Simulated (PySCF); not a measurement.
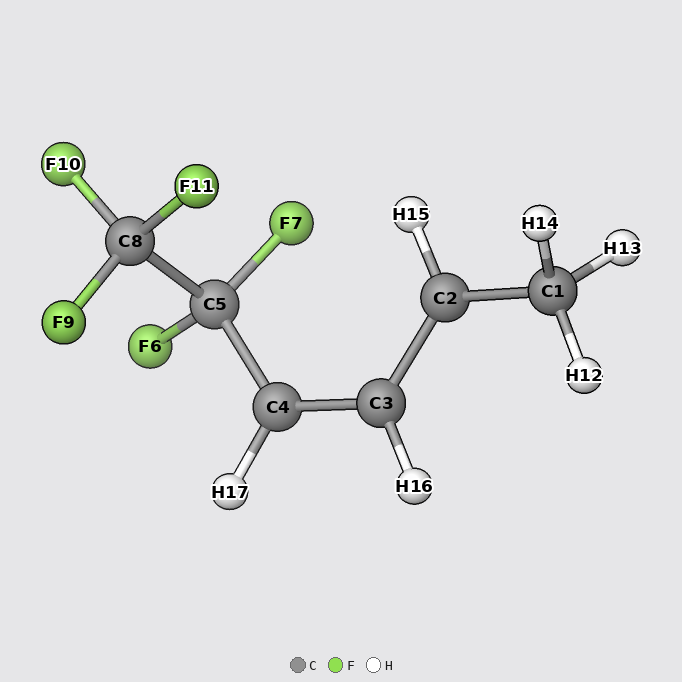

The species has charge +1 and is a spin singlet. The geometry was computed by an optimisation with PBE0-D3(BJ)/def2-SVP. No frequency run is at hand to confirm it as a minimum.

Which atoms are bonded, and how long are the bonds?

```csv
bond,length (Å),order
C1–C2,1.442,single
C1–H12,1.096,single
C1–H13,1.112,single
C1–H14,1.111,single
C2–C3,1.408,delocalised
C2–H15,1.096,single
C3–C4,1.368,delocalised
C3–H16,1.094,single
C4–C5,1.510,single
C4–H17,1.097,single
C5–F6,1.328,single
C5–F7,1.343,single
C5–C8,1.560,single
C8–F9,1.323,single
C8–F10,1.305,single
C8–F11,1.332,single
```

The PBE0-D3(BJ)/def2-SVP geometry optimisation behind this (17 atoms in its input) needed 8.8 min of wall time on one thread (processor not recorded).
